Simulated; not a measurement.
# Structure: 1T-ZrS₂ 3 layers

1T-ZrS₂ 3 layers; a = 3.643 Å in the plane. Cell and atoms were relaxed with PBE with D3(BJ) dispersion.

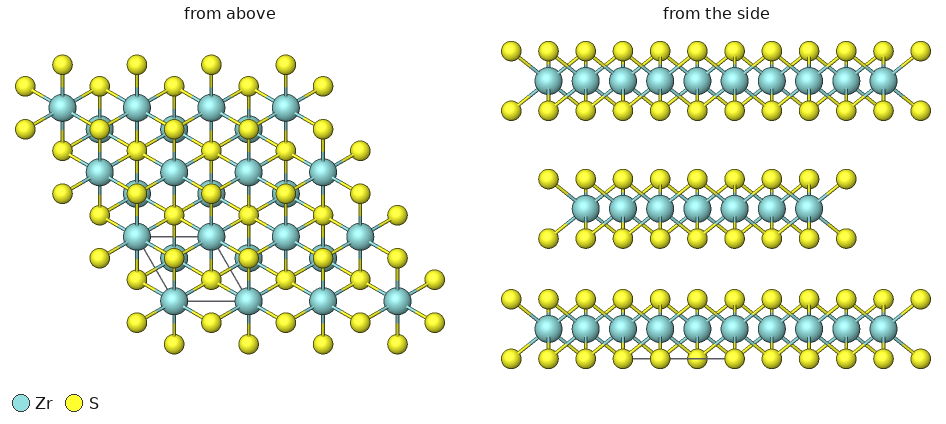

Three layers lie on one another. The gap between them, from the highest nuclei of one to the lowest of the next, measures 2.97 or 3.34 Å, and no bonds cross it. The closest atoms on its two sides are 3.64 Å apart. Each Zr has six S neighbours, 2.56 Å away, at the corners of an octahedron. Seen from above, the upper and lower neighbours of Zr show at different places, turned by about 60°, which tells the octahedron from a prism.

Cost of the run (cell relaxation, PBE-D3(BJ), ZrS2, 9 atoms, k-mesh 12×12×1, cutoff 420 eV): 2.7 min of wall time on 4 threads of Arm Neoverse V1, shared host.
